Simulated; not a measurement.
# How the atoms of MoSe₂ vibrate

A single layer of MoSe₂ with a hexagonal cell, 3.5 Å from its lowest to its highest nuclei; a = 3.217 Å in the plane. Drawn are two of the zone-centre modes. The arrows give direction and relative size of each atom's displacement. Modes computed with PBEsol by linear response.

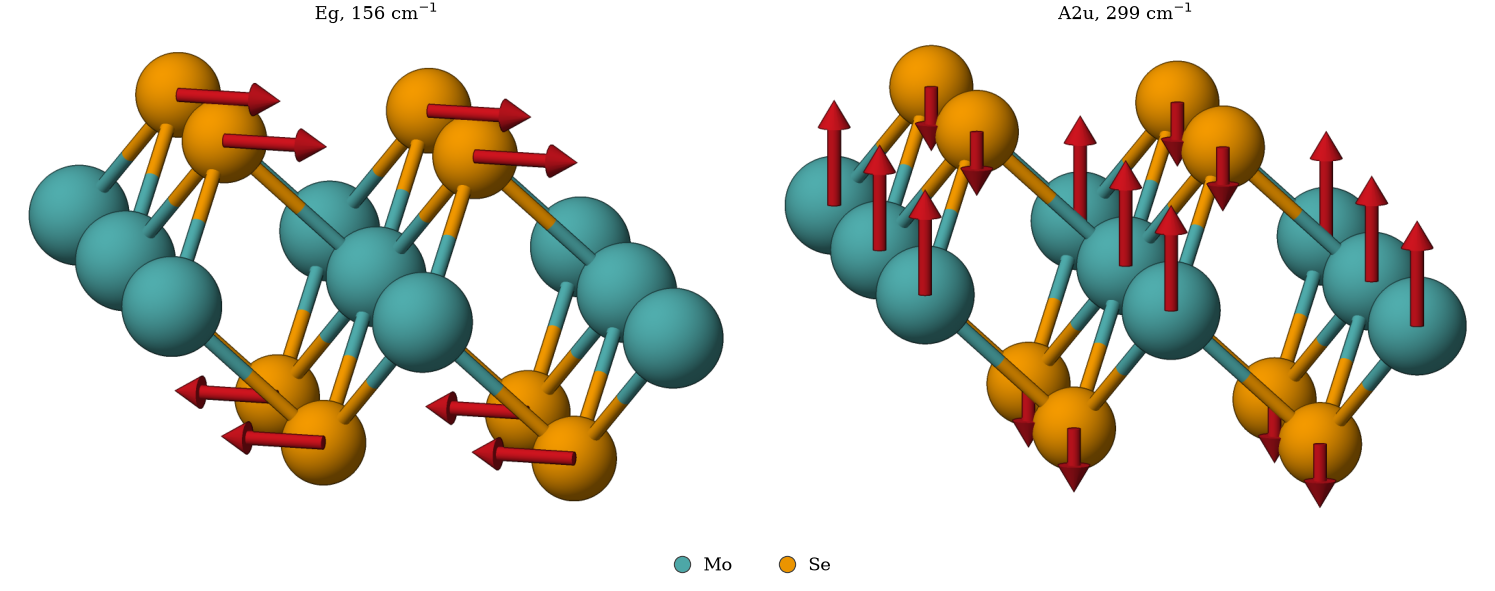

The Eg mode at 156 cm⁻¹ is twofold, so the motion can also point elsewhere; in it the Mo atom stays at rest and the Se atoms move. The A2u mode at 299 cm⁻¹: Mo has 62 % of the kinetic energy.

Measured cost: 2 min on 4 threads of Arm Neoverse V1, shared host (DFPT phonons, PBEsol, MoSe2, 3 atoms, k-mesh 15×15×1, cutoff 420 eV).
